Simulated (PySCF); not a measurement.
## Single-point calculation of BSe

The run: single-point calculation of BSe, multiplicity 2. Method and program: UHF/sbkjc, tda (PySCF 2.14.0).

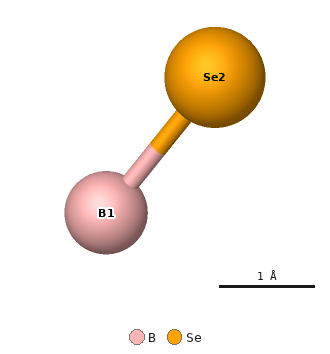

**Figure 1.** The structure as given in the input (ball-and-stick view, seen at an oblique angle; atoms are numbered from 1 in the order of the input).

**Results in brief**

```csv
quantity,value
outcome,converged
SCF energy,−11.745602 hartree
⟨S²⟩,0.955
dipole moment,1.75 D
hardware,"1 CPU thread, shared host"
wall time,0.67 s
```

**Notes**

⟨S²⟩ is 0.95 against 0.75 for a pure state: the solution is spin-contaminated.

**Input**
```python
from pyscf import gto, scf, tdscf

mol = gto.M(
    atom='B 0 0 0; Se 0 0 1.93',
    basis='sbkjc',
    ecp={'B': 'sbkjc', 'Se': 'sbkjc'},
    charge=0,
    spin=1,
    symmetry=True,
    verbose=4,
)
mf = scf.UHF(mol)
mf.kernel()
td = tdscf.TDA(mf)
td.nstates = 3
td.kernel()
td.analyze(verbose=3)
mf.dip_moment()
print('orbital energies (hartree):', [e[max(0, n-3):n+3].round(4) for e, n in zip(mf.mo_energy, mol.nelec)])
```

Run as:
```bash
OMP_NUM_THREADS=1 python input.py
```

**Log**
```
PySCF version 2.14.0

[INPUT] verbose = 4
[INPUT] num. atoms = 2
[INPUT] num. electrons = 9
[INPUT] charge = 0
[INPUT] spin (= nelec alpha-beta = 2S) = 1
[INPUT] symmetry True subgroup None
[INPUT] Mole.unit = angstrom
[INPUT] Symbol           X                Y                Z      unit          X                Y                Z       unit  Magmom
[INPUT]  1 B      0.000000000000   0.000000000000   0.000000000000 AA    0.000000000000   0.000000000000   0.000000000000 Bohr   0.0
[INPUT]  2 Se     0.000000000000   0.000000000000   1.930000000000 AA    0.000000000000   0.000000000000   3.647171420411 Bohr   0.0

nuclear repulsion = 4.93533150080829
point group symmetry = Coov
symmetry origin: [0.         0.         3.17958534]
symmetry axis x: [1. 0. 0.]
symmetry axis y: [0. 1. 0.]
symmetry axis z: [0. 0. 1.]
num. orbitals of irrep A1 = 8
num. orbitals of irrep E1x = 4
num. orbitals of irrep E1y = 4
number of shells = 8
number of NR pGTOs = 36
number of NR cGTOs = 16
basis = sbkjc
ecp = {'B': 'sbkjc', 'Se': 'sbkjc'}

******** <class 'pyscf.scf.uhf_symm.SymAdaptedUHF'> ********
method = SymAdaptedUHF
initial guess = minao
damping factor = 0
level_shift factor = 0
DIIS = <class 'pyscf.scf.diis.CDIIS'>
diis_start_cycle = 1
diis_space = 8
diis_damp = 0
SCF conv_tol = 1e-09
SCF conv_tol_grad = None
SCF max_cycles = 50
direct_scf = True
direct_scf_tol = 1e-13
number electrons alpha = 5  beta = 4
Freeze 0 electrons in irreps []
    9 free electrons in irreps A1 E1x E1y
Set gradient conv threshold to 3.16228e-05
init E= -11.1327913513923
alpha HOMO (A1) = -0.110705287152362  LUMO (E1x) = 0.10415935214528
beta  HOMO (E1x) = -0.18815111001702  LUMO (A1) = -0.110705287152362

WARN: HOMO -0.110705287152362 >= LUMO -0.110705287152362

WARN: alpha-A1 HOMO -0.110705287152362 > system LUMO -0.110705287152362

WARN: beta-A1 LUMO -0.110705287152362 < system HOMO -0.110705287152362

cycle= 1 E= -11.6440497743494  delta_E= -0.511  |g|= 0.25  |ddm|= 1.82
alpha HOMO (E1x) = -0.357151953224597  LUMO (E1x) = -0.0486086602871781
beta  HOMO (E1x) = -0.343486221504006  LUMO (A1) = -0.125955626451766
  HOMO = -0.343486221504  LUMO = -0.125955626452  gap/eV = 5.91931
cycle= 2 E= -11.6922216489939  delta_E= -0.0482  |g|= 0.22  |ddm|= 0.976
alpha HOMO (E1x) = -0.382549715220121  LUMO (E1x) = 0.00893377350377
beta  HOMO (E1x) = -0.372210943013127  LUMO (A1) = -0.0640183735995045
  HOMO = -0.372210943013  LUMO = -0.0640183735995  gap/eV = 8.38635
cycle= 3 E= -11.7360391041801  delta_E= -0.0438  |g|= 0.0419  |ddm|= 0.295
alpha HOMO (E1x) = -0.369572532457974  LUMO (E1x) = 0.0280890748904832
beta  HOMO (E1x) = -0.361641314797294  LUMO (A1) = -0.030690626257233
  HOMO = -0.361641314797  LUMO = -0.0306906262572  gap/eV = 9.00563
cycle= 4 E= -11.7409451143358  delta_E= -0.00491  |g|= 0.0198  |ddm|= 0.186
alpha HOMO (E1x) = -0.368120208217183  LUMO (E1x) = 0.0210260873767352
beta  HOMO (E1x) = -0.363289101112155  LUMO (A1) = -0.0282843443198217
  HOMO = -0.363289101112  LUMO = -0.0282843443198  gap/eV = 9.11594
cycle= 5 E= -11.7426992996335  delta_E= -0.00175  |g|= 0.0113  |ddm|= 0.101
alpha HOMO (E1x) = -0.365170430213632  LUMO (E1x) = 0.0189013312426977
beta  HOMO (E1x) = -0.363457456477361  LUMO (A1) = -0.0257174758477914
  HOMO = -0.363457456477  LUMO = -0.0257174758478  gap/eV = 9.19037
cycle= 6 E= -11.7435954028086  delta_E= -0.000896  |g|= 0.00814  |ddm|= 0.0757
alpha HOMO (E1x) = -0.362383347612793  LUMO (E1x) = 0.0170762948132785
beta  HOMO (E1x) = -0.366452686313112  LUMO (A1) = -0.0217087259199491
  HOMO = -0.362383347613  LUMO = -0.0217087259199  gap/eV = 9.27023
cycle= 7 E= -11.7443761477295  delta_E= -0.000781  |g|= 0.00631  |ddm|= 0.0826
alpha HOMO (E1x) = -0.359024710318395  LUMO (E1x) = 0.0146982377387057
beta  HOMO (E1x) = -0.373200815636549  LUMO (A1) = -0.0183766294736909
  HOMO = -0.359024710318  LUMO = -0.0183766294737  gap/eV = 9.26951
cycle= 8 E= -11.7451714049213  delta_E= -0.000795  |g|= 0.00404  |ddm|= 0.107
alpha HOMO (E1x) = -0.356386491135122  LUMO (E1x) = 0.0130950486576201
beta  HOMO (E1x) = -0.382943534362113  LUMO (A1) = -0.0097271298972641
  HOMO = -0.356386491135  LUMO = -0.00972712989726  gap/eV = 9.43308
cycle= 9 E= -11.7455757743238  delta_E= -0.000404  |g|= 0.00467  |ddm|= 0.131
alpha HOMO (E1x) = -0.355764720900274  LUMO (E1x) = 0.0125413062942312
beta  HOMO (E1x) = -0.38275731051655  LUMO (A1) = -0.0103854549766198
  HOMO = -0.3557647209  LUMO = -0.0103854549766  gap/eV = 9.39825
cycle= 10 E= -11.7455906488322  delta_E= -1.49e-05  |g|= 0.00216  |ddm|= 0.00793
alpha HOMO (E1x) = -0.355197739549145  LUMO (E1x) = 0.0122660826930616
beta  HOMO (E1x) = -0.38327194062004  LUMO (A1) = -0.00964329898209226
  HOMO = -0.355197739549  LUMO = -0.00964329898209  gap/eV = 9.40302
cycle= 11 E= -11.7456005496233  delta_E= -9.9e-06  |g|= 0.000667  |ddm|= 0.0131
alpha HOMO (E1x) = -0.355138469355191  LUMO (E1x) = 0.0121533193405394
beta  HOMO (E1x) = -0.383867146285511  LUMO (A1) = -0.00953653160633627
  HOMO = -0.355138469355  LUMO = -0.00953653160634  gap/eV = 9.40431
cycle= 12 E= -11.745601913849  delta_E= -1.36e-06  |g|= 0.000186  |ddm|= 0.00741
alpha HOMO (E1x) = -0.355086900329867  LUMO (E1x) = 0.012130395900265
beta  HOMO (E1x) = -0.383777118444845  LUMO (A1) = -0.00945142869283921
  HOMO = -0.35508690033  LUMO = -0.00945142869284  gap/eV = 9.40522
cycle= 13 E= -11.7456019578081  delta_E= -4.4e-08  |g|= 2.43e-05  |ddm|= 0.000726
alpha HOMO (E1x) = -0.355086137925113  LUMO (E1x) = 0.0121265847656211
beta  HOMO (E1x) = -0.383826322907648  LUMO (A1) = -0.00942314094996688
  HOMO = -0.355086137925  LUMO = -0.00942314094997  gap/eV = 9.40597
cycle= 14 E= -11.7456019632664  delta_E= -5.46e-09  |g|= 1.54e-05  |ddm|= 0.000613
alpha HOMO (E1x) = -0.355084989350895  LUMO (E1x) = 0.0121240260845933
beta  HOMO (E1x) = -0.383811770277559  LUMO (A1) = -0.00942979506108277
  HOMO = -0.355084989351  LUMO = -0.00942979506108  gap/eV = 9.40576
cycle= 15 E= -11.7456019637556  delta_E= -4.89e-10  |g|= 3.55e-06  |ddm|= 0.000156
```

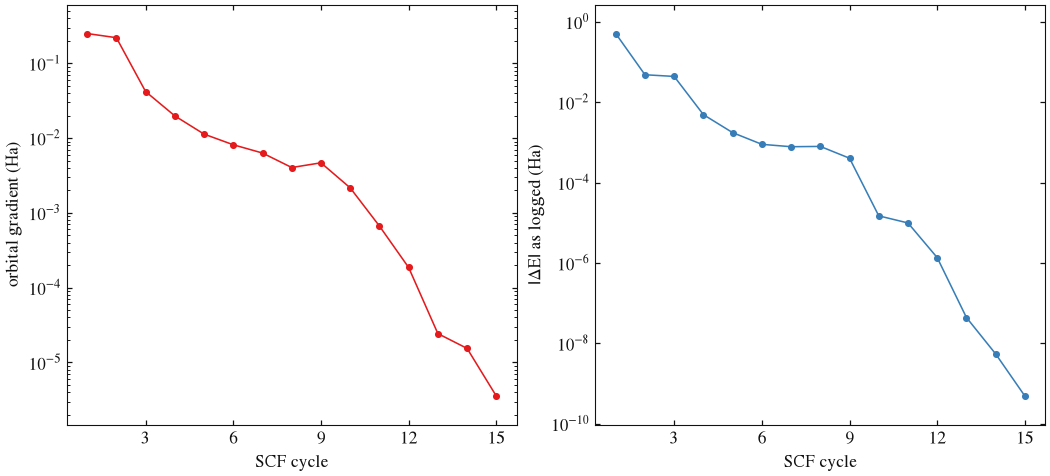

**Figure 2.** Convergence of the self-consistent field: orbital gradient and size of the energy change against the SCF cycle. The residual falls almost steadily, with no more than small rises.

```
alpha HOMO (E1x) = -0.355085672221596  LUMO (E1x) = 0.0121248048803352
beta  HOMO (E1x) = -0.383810835691269  LUMO (A1) = -0.00942994686446963
  HOMO = -0.355085672222  LUMO = -0.00942994686447  gap/eV = 9.40577
Extra cycle  E= -11.7456019637685  delta_E= -1.29e-11  |g|= 2.69e-06  |ddm|= 1.02e-05
converged SCF energy = -11.7456019637685  <S^2> = 0.9546933  2S+1 = 2.1951704

******** <class 'pyscf.tdscf.uhf.TDA'> for <class 'pyscf.scf.uhf_symm.SymAdaptedUHF'> ********
nstates = 3
deg_eia_thresh = 1.000e-03
wfnsym = None
conv_tol = 1e-05
eigh lindep = 1e-12
eigh level_shift = 0
eigh max_cycle = 100

Excitation energies (eV)
[2.41439681 2.41439681 2.56208201]

** Excitation energies and oscillator strengths **
Excited State   1:   A1      2.41440 eV    513.52 nm  f=0.0000
Excited State   2:  ???      2.41440 eV    513.52 nm  f=0.0000
Excited State   3:  ???      2.56208 eV    483.92 nm  f=0.0000
Dipole moment(X, Y, Z, Debye):  0.00000,  0.00000, -1.75485
orbital energies (hartree): [array([-0.4375, -0.3551, -0.3551,  0.0121,  0.0121,  0.1536]), array([-0.5154, -0.3838, -0.3838, -0.0094,  0.0789,  0.0789])]
```

Hardware: one thread of Intel Xeon Platinum 8375C. The machine was shared with other jobs.
